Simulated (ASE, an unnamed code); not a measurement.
## Convergence of a linear-scaling basis for rutile SnO2, size series (72 atoms)

Wanted: errors and times of a linear-scaling basis for rutile SnO2, size series (72 atoms). A setting counts as converged where the r.m.s. difference of forces stays under 1 % of the r.m.s. force.

Calculated with the unnamed code; Kohn-Sham DFT, PBE, PAW (set soft_2), plane waves.

## Step 1: The starting structure

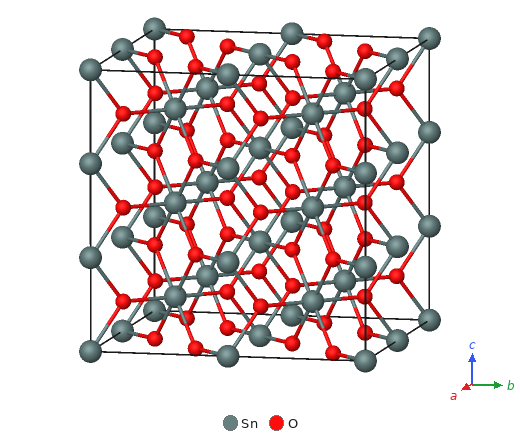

The cell as given, slightly off an axis (tin teal, oxygen red). Some periodic images of atoms are drawn too.

The cell holds 72 atoms: 24 Sn and 48 O. Cell: a = 9.474 Å, b = 9.474 Å, c = 9.558 Å, α = 90.0°, β = 90.0°, γ = 90.0°. It derives from SnO2 (rutile), repeated 2×2×3. Rutile SnO2 (cell 4.737, 4.737, 3.186, 90, 90, 90), 2 x 2 x 3 conventional cells; ideal positions.

Before any run, some limits are plain. The Brillouin zone is sampled at Γ only, in a cell whose shortest periodic width is 9 Å.

## Step 2: Plane-wave single point

The first run fixes the reference, at a cutoff of 420 eV.

The input, input.yaml:

```yaml
crystal:
  lattice:
    - [9.474, 0.0, 0.0]
    - [0.0, 9.474, 0.0]
    - [0.0, 0.0, 9.558]
  atoms:
    - { symbol: Sn, position: [0.0, 0.0, 0.0] }
    - { symbol: Sn, position: [0.25, 0.25, 0.16667] }
    - { symbol: O, position: [0.1535, 0.1535, 0.0] }
    - { symbol: O, position: [0.3465, 0.3465, 0.0] }
    - { symbol: O, position: [0.0965, 0.4035, 0.16667] }
    - { symbol: O, position: [0.4035, 0.0965, 0.16667] }
    - { symbol: Sn, position: [0.0, 0.0, 0.33333] }
    - { symbol: Sn, position: [0.25, 0.25, 0.5] }
    - { symbol: O, position: [0.1535, 0.1535, 0.33333] }
    - { symbol: O, position: [0.3465, 0.3465, 0.33333] }
    - { symbol: O, position: [0.0965, 0.4035, 0.5] }
    - { symbol: O, position: [0.4035, 0.0965, 0.5] }
    - { symbol: Sn, position: [0.0, 0.0, 0.66667] }
    - { symbol: Sn, position: [0.25, 0.25, 0.83333] }
    - { symbol: O, position: [0.1535, 0.1535, 0.66667] }
    - { symbol: O, position: [0.3465, 0.3465, 0.66667] }
    - { symbol: O, position: [0.0965, 0.4035, 0.83333] }
    - { symbol: O, position: [0.4035, 0.0965, 0.83333] }
    - { symbol: Sn, position: [0.0, 0.5, 0.0] }
    - { symbol: Sn, position: [0.25, 0.75, 0.16667] }
    - { symbol: O, position: [0.1535, 0.6535, 0.0] }
    - { symbol: O, position: [0.3465, 0.8465, 0.0] }
    - { symbol: O, position: [0.0965, 0.9035, 0.16667] }
    - { symbol: O, position: [0.4035, 0.5965, 0.16667] }
    - { symbol: Sn, position: [0.0, 0.5, 0.33333] }
    - { symbol: Sn, position: [0.25, 0.75, 0.5] }
    - { symbol: O, position: [0.1535, 0.6535, 0.33333] }
    - { symbol: O, position: [0.3465, 0.8465, 0.33333] }
    - { symbol: O, position: [0.0965, 0.9035, 0.5] }
    - { symbol: O, position: [0.4035, 0.5965, 0.5] }
    - { symbol: Sn, position: [0.0, 0.5, 0.66667] }
    - { symbol: Sn, position: [0.25, 0.75, 0.83333] }
    - { symbol: O, position: [0.1535, 0.6535, 0.66667] }
    - { symbol: O, position: [0.3465, 0.8465, 0.66667] }
    - { symbol: O, position: [0.0965, 0.9035, 0.83333] }
    - { symbol: O, position: [0.4035, 0.5965, 0.83333] }
    - { symbol: Sn, position: [0.5, 0.0, 0.0] }
    - { symbol: Sn, position: [0.75, 0.25, 0.16667] }
    - { symbol: O, position: [0.6535, 0.1535, 0.0] }
    - { symbol: O, position: [0.8465, 0.3465, 0.0] }
    - { symbol: O, position: [0.5965, 0.4035, 0.16667] }
    - { symbol: O, position: [0.9035, 0.0965, 0.16667] }
    - { symbol: Sn, position: [0.5, 0.0, 0.33333] }
    - { symbol: Sn, position: [0.75, 0.25, 0.5] }
    - { symbol: O, position: [0.6535, 0.1535, 0.33333] }
    - { symbol: O, position: [0.8465, 0.3465, 0.33333] }
    - { symbol: O, position: [0.5965, 0.4035, 0.5] }
    - { symbol: O, position: [0.9035, 0.0965, 0.5] }
    - { symbol: Sn, position: [0.5, 0.0, 0.66667] }
    - { symbol: Sn, position: [0.75, 0.25, 0.83333] }
    - { symbol: O, position: [0.6535, 0.1535, 0.66667] }
    - { symbol: O, position: [0.8465, 0.3465, 0.66667] }
    - { symbol: O, position: [0.5965, 0.4035, 0.83333] }
    - { symbol: O, position: [0.9035, 0.0965, 0.83333] }
    - { symbol: Sn, position: [0.5, 0.5, 0.0] }
    - { symbol: Sn, position: [0.75, 0.75, 0.16667] }
    - { symbol: O, position: [0.6535, 0.6535, 0.0] }
    - { symbol: O, position: [0.8465, 0.8465, 0.0] }
    - { symbol: O, position: [0.5965, 0.9035, 0.16667] }
    - { symbol: O, position: [0.9035, 0.5965, 0.16667] }
    - { symbol: Sn, position: [0.5, 0.5, 0.33333] }
    - { symbol: Sn, position: [0.75, 0.75, 0.5] }
    - { symbol: O, position: [0.6535, 0.6535, 0.33333] }
    - { symbol: O, position: [0.8465, 0.8465, 0.33333] }
    - { symbol: O, position: [0.5965, 0.9035, 0.5] }
    - { symbol: O, position: [0.9035, 0.5965, 0.5] }
    - { symbol: Sn, position: [0.5, 0.5, 0.66667] }
    - { symbol: Sn, position: [0.75, 0.75, 0.83333] }
    - { symbol: O, position: [0.6535, 0.6535, 0.66667] }
    - { symbol: O, position: [0.8465, 0.8465, 0.66667] }
    - { symbol: O, position: [0.5965, 0.9035, 0.83333] }
    - { symbol: O, position: [0.9035, 0.5965, 0.83333] }
kpoints:
  mp_grid: { grid: [1, 1, 1] }
hamiltonian:
  xc: pbe
scf:
  occupations: { method: fixed }
output:
  forces: true
  stress: true
  populations: true
  dos:
    method: { smearing: { sigma: 0.08 } }
    de: 0.1
    projected: { site_lists: { O: [O], Sn: [Sn] } }
  eigenvalues: true
  write_density: true
  write_potential: true
  volumetric_format: npy
```

Command:

```
$ dft run input.yaml --threads 8 --pin off --max-ram 15872MiB --backend cpu --events-out ev --progress --plain --runs-dir out
```

Numbers of over 12 decimals in the logs are rounded to 6 here.

The log of the run:

```text
Warning: the atoms were moved onto the symmetric positions of the space group found under crystal.symmetry.tolerance 1.0e-5 (fractional; no operation is sought that the atoms, as they stand in a round, miss by more than twice it, and no atom is moved by as much as it), and the run uses the moved positions. [...]
Engine: dft, aarch64-unknown-linux-gnu
Pseudopotentials: kind: paw
Pseudopotential: Sn, paw, valence charge 14, recommended cutoff 420 eV (normal), Sn.paw
Pseudopotential: O, paw, valence charge 6, recommended cutoff 420 eV (normal), O.paw
Functional definition: PBE
  parameter kappa = 0.804
  parameter beta = 0.066725
  exchange = pbe_x(kappa = kappa, mu = beta*pi^2/3)
  correlation = pbe_c(beta = beta)
Crystal: 72 atoms, lattice volume = 857.894 Å³
Basis set: ecut = 420 eV, 16839 PW (Γ), exchange–correlation on 128×128×128 points (8 copies of the dense FFT grid, shifted against one another)
Bands: 384, of which v1, the nominal top of the filled ones, is band 312 counted from 1 (311 counted from 0)
Symmetry: 192 space group operations
Space group: P42/mnm (ITA 136), of the structure as read, at distance tolerance 9.5e-5 Å
k-points: 1
Non-local potential: Sn, projectors of the file, l = 0: 2, l = 1: 2, l = 2: 2, l = 3: 2
Non-local potential: O, projectors of the file, l = 0: 2, l = 1: 2, l = 2: 1
PAW form: soft (Blöchl's): semilocal exchange-correlation on the pseudo side does not see the compensation charge
PAW one-centre angular grid: Sn, 590 points (default); XC on 64 Gauss nodes
PAW one-centre angular grid: O, 110 points (default); XC on 64 Gauss nodes
Initial density: superposition of atomic densities (neutral atoms: chi_scale 0, normalization atom), corrected by the library's trained network
Initial wavefunctions: pseudopotential atomic-orbital guess
Functional: x = pbe(κ = 0.804, μ = 0.219515), c = pbe(β = 0.066725)
SCF iter   1: F=—  HF=-171812.909970 eV  |F-HF|=—  |Δ(HF+E_count)|=         —  Δρ=1.72e-3  dr2=1.08e-2  ethr=1.77e-3  ⟨swp⟩=4.0  Hψ=1389  notcnv=0  defer=67
preconditioner: auto → Resta (q_TF=auto, 2.587 Å⁻¹)  ε∞=3.6  [insulator: Δε(μ)=1.287 eV  Ē_g=19.748 eV  n_scr=250 (ndim 8)  ℏωp=31.7 eV  f_vac=0.027  ε∞_Penn≈3.6]
SCF iter   2: F=—  HF=-171812.923437 eV  |F-HF|=—  |Δ(HF+E_count)|=   1.35e-2  Δρ=7.85e-4  dr2=1.78e-3  ethr=1.74e-6  ⟨swp⟩=3.0  Hψ=761  notcnv=0  defer=67
SCF iter   3: F=—  HF=-171812.926809 eV  |F-HF|=—  |Δ(HF+E_count)|=   3.37e-3  Δρ=2.44e-4  dr2=2.40e-4  ethr=2.85e-7  ⟨swp⟩=3.0  Hψ=612  notcnv=0  defer=67
SCF iter   4: F=—  HF=-171812.926808 eV  |F-HF|=—  |Δ(HF+E_count)|=   7.61e-7  Δρ=3.13e-5  dr2=6.72e-6  ethr=3.85e-8  ⟨swp⟩=3.0  Hψ=713  notcnv=0  defer=67
SCF iter   5: F=—  HF=-171812.927685 eV  |F-HF|=—  |Δ(HF+E_count)|=   8.77e-4  Δρ=1.02e-5  dr2=5.19e-7  ethr=1.08e-9  ⟨swp⟩=2.0  Hψ=629  notcnv=0  defer=67
SCF iter   6: F=-171812.927686 eV  HF=-171812.927686 eV  |F-HF|=1.71e-8  |Δ(HF+E_count)|=   7.22e-7  Δρ=2.02e-6  dr2=1.91e-8  ethr=1.60e-11  ⟨swp⟩=19.0  Hψ=3031  notcnv=0
SCF 1 converged in 6 iterations: F = -171812.927686 eV  dr2 = 1.91e-8
  greatest PAW one-centre occupation: 0.996 electrons in one spin orbital (limit 2), on the Sn atom at site 67 (counted from 0), in its partial waves of l = 2
SCF converged after 6 iterations
Free energy (F): -171812.927686 eV
Harris-Foulkes:  -171812.927686 eV  (|F-HF|=1.71e-8)
Internal energy: -171812.927686 eV  (E = F + TS)
E sigma→0 (E₀):  -171812.927686 eV
Fermi energy:    9.555275 eV
--- Per-component energies (eV) ---
  E_band       = -1364.047318
  E_kinetic    = 13026.254573
  E_local      = -34318.436982  (includes V_loc(G=0)·N_el)
  E_nonlocal   = 1620.681155
  E_hartree    = 17892.424800
  E_xc         = -12657.441566
  E_vxc        = -6766.504298  (∫ρ·V_xc dr)
  E_paw        = -107170.457948  (= ΣΔE_a)
  E_vpaw       = -10711.017375  (= ΣTr[D̂ρ^β])
  E_aug_tail   = 0.120403  (compensation charges beyond the density's cutoff)
  E_ewald      = -50206.072121
  E_smearing   = -0.000000  (= −TS)
  E_closure    = 0.000000  (closes the sum)
  Σ components = -171812.927686   (vs F -171812.927686, Δ=0.00e0)
--- Forces (eV/Å), atoms counted from 1 ---
  atom   1  Sn    -0.00000000    -0.00000000     0.00000000
  atom   2  Sn    -0.00000000    -0.00000000    -0.00000000
  atom   3  O     -0.17765772    -0.17765772     0.00000000
  atom   4  O      0.17765772     0.17765772     0.00000000
  atom   5  O      0.17765772    -0.17765772    -0.00000000
  atom   6  O     -0.17765772     0.17765772    -0.00000000
  atom   7  Sn     0.00000000    -0.00000000     0.00000000
  atom   8  Sn    -0.00000000    -0.00000000     0.00000000
  atom   9  O     -0.17765772    -0.17765772     0.00000000
  atom  10  O      0.17765772     0.17765772     0.00000000
  atom  11  O      0.17765772    -0.17765772     0.00000000
  atom  12  O     -0.17765772     0.17765772     0.00000000
  atom  13  Sn    -0.00000000    -0.00000000    -0.00000000
  atom  14  Sn    -0.00000000    -0.00000000     0.00000000
[...]
atom  71  O      0.17765772    -0.17765772     0.00000000
  atom  72  O     -0.17765772     0.17765772     0.00000000
  max |Σ_I F_I| component: 2.80e-15 eV/Å
--- Stress (GPa, compression-positive) ---
        9.773897       0.000000      -0.000000
       -0.000000       9.773897       0.000000
        0.000000      -0.000000      13.133011
  P = ⅓ Tr σ = 10.8936 GPa (108.936 kbar)
--- Band table (eV) ---
  k-point 0: bands = ["-11.5855", "-11.3770", "-11.3770", "-11.3770", [... 368 levels ...], "20.1812", "20.1812", "20.1812", "20.1831", "20.5387", "20.5387", "20.5387", "20.5387", "20.5702", "20.5702", "20.5712", "20.5712"]
--- Löwdin populations: 72 sites ---
  site symbol       q [e]
     0     Sn     12.2391
     1     Sn     12.2391
     2      O      6.8141
[...]
71      O      6.8141
  spilling = 0.005100 (of n_electrons = 624.000000)
```

Elapsed: 7.8 s, on 8 threads of Arm Neoverse V1, shared host; peak memory 1.2 GiB.

The program notes that positions were snapped to a detected symmetry.

Numbers from this run:

```yaml
free_energy: -171812.9277 eV
free_energy_per_atom: -2386.2907 eV/atom
scf_cycles: 6
pressure: 10.89 GPa
r_m_s_force_component: 0.1184 eV/Å
longest_force: 0.2512 eV/Å
fermi_energy: 9.555 eV
spacing_of_highest_filled_and_lowest_empty_level: 1.273 eV
spilling_of_the_projection: 0.0051
```

Length of the force by element:

```csv
element,coordination,atoms,mean length of the force (eV/Å),spread,least,most
O,all,48,0.251,0,0.251,0.251
Sn,all,24,0,0,0,0
```

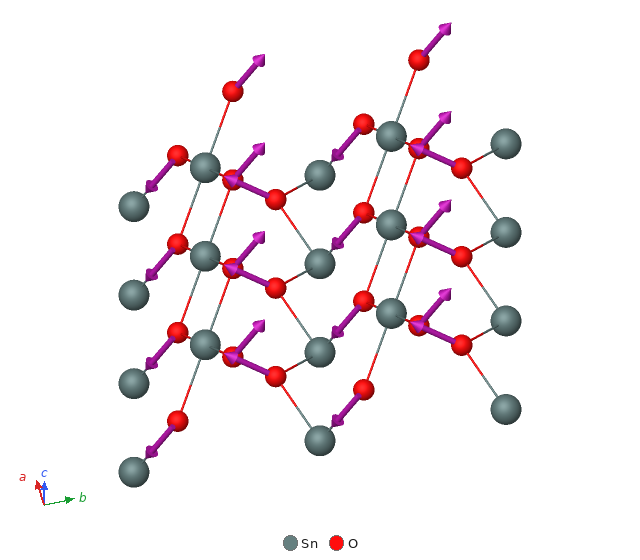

Forces as arrows; the longest in the cell is 0.251 eV/Å. Drawn is a slice 4 Å thick, seen at a slant to the bc plane.

Löwdin charges by element (they lack the spilled electrons, 0.044 e an atom on average):

```csv
element,coordination,atoms,mean charge (e),spread,least,most
O,all,48,-0.814,0,-0.814,-0.814
Sn,all,24,1.76,0,1.76,1.76
```

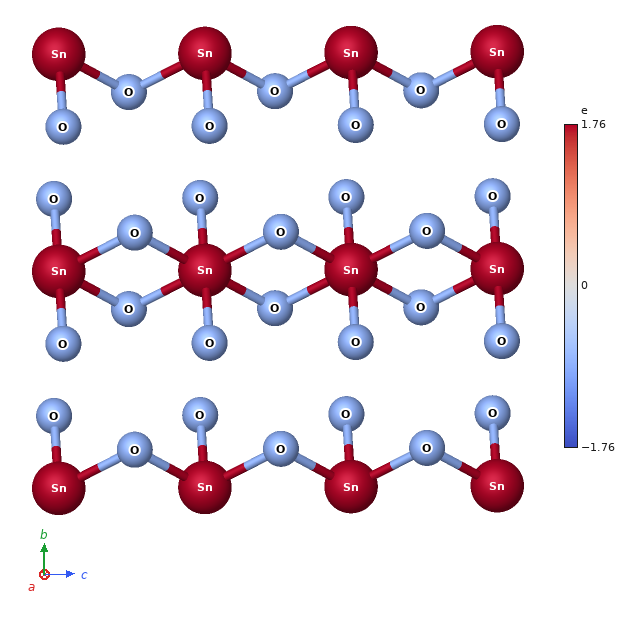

Atoms coloured by Löwdin charge. Drawn is a slice 4 Å thick, seen along the normal of the bc plane.

Density of states as counts of states in windows of 1 eV (from the Fermi level), total and the larger projections:

```csv
from (eV),to (eV),total,O p,Sn s,Sn p,O s
-18,-17,35.2,0.4,2.0,6.2,23.7
-17,-16,17.3,0.2,0.1,2.0,12.2
-16,-15,29.5,0.3,0.5,1.8,21.4
-15,-9,0.0,0.0,0.0,0.0,0.0
-9,-8,4.1,2.3,1.6,0.0,0.1
-8,-7,9.9,5.8,3.2,0.5,0.3
-7,-6,24.0,14.3,7.3,0.8,1.4
-6,-5,24.0,16.9,2.2,3.6,0.9
-5,-4,16.5,12.5,0.0,3.1,0.5
-4,-3,51.1,41.4,0.1,7.9,0.9
-3,-2,37.7,31.9,0.6,3.0,1.2
-2,-1,63.1,60.1,0.1,0.8,0.3
-1,0,56.9,55.6,0.0,0.3,0.1
0,1,0.9,0.9,0.0,0.0,0.0
1,2,2.0,0.1,1.3,0.0,0.6
2,4,0.0,0.0,0.0,0.0,0.0
4,5,16.3,5.4,7.2,1.1,2.2
```

The curve was stored every 0.10 eV, coarse against its broadening of 0.08 eV, so these counts are rough.

With fixed occupations the program's Fermi level is the highest filled level; weight inside the gap is the broadening of levels at its edges.

Between -22 and -18 eV lie 254 more states.

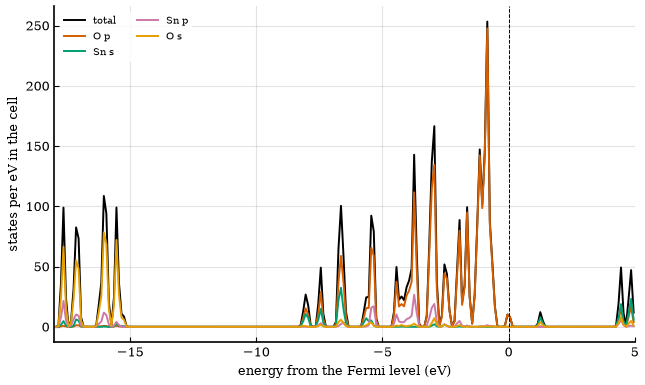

Total and projected density of states, with the broadening of the input.

The levels nearest the highest filled one (over half full), pooled over k-points and spins:

```csv
level less the highest filled one (eV),occupation
-0.776,2
-0.635,2
-0.635,2
-0.635,2
-0.635,2
0,2
1.27,0
4.45,0
4.45,0
4.45,0
4.45,0
4.83,0
```

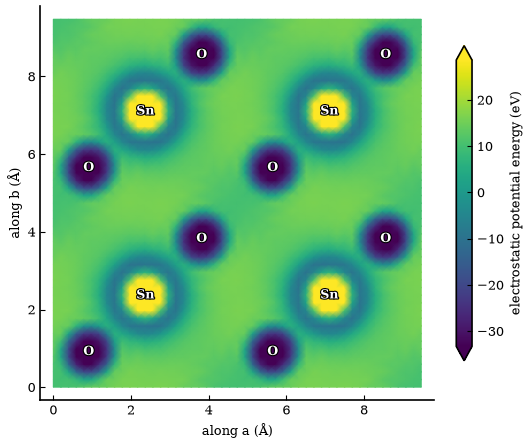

Electrostatic potential energy in the ab plane at fractional z = 0.000, with atoms of Sn and O within 0.2 Å of it. With pseudopotentials it is smooth inside the atoms' cores, unlike the true potential. The map starts off the cell's origin, so that atoms lie inside it.

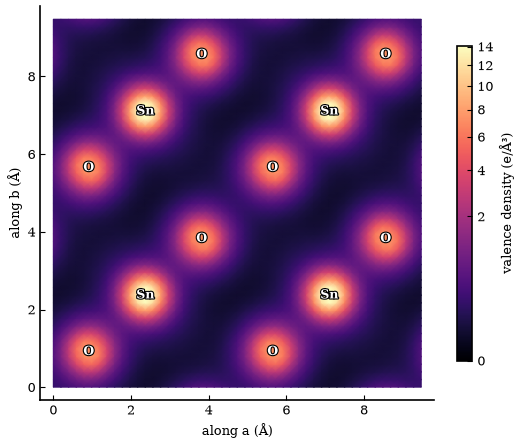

Valence density in the ab plane at fractional z = 0.000, with atoms of Sn and O within 0.2 Å of it. It is the smooth field of the valence electrons, not physical close to the nuclei. The map starts off the cell's origin, so that atoms lie inside it. The colour scale is stretched toward low values.

Mean Löwdin charges: O -0.81, Sn +1.76 e (they miss 0.51 % of the electrons, so they add up to more than the cell's charge). The largest share in the top eV of filled states is O p (99 % of the projected weight), and in the lowest eV of empty states Sn s (65 % of the projected weight).

[end of part 1 of 2]

[Logs are printed without paths, hosts, clocks, repeated set-up lines and the standing remarks that a program may print on its own settings, such as how far it seeks lower states.]

[Hosts, paths, dates, database ids (printed as entryN), source tags and the programs' standing remarks are cut or masked in the printed files.]
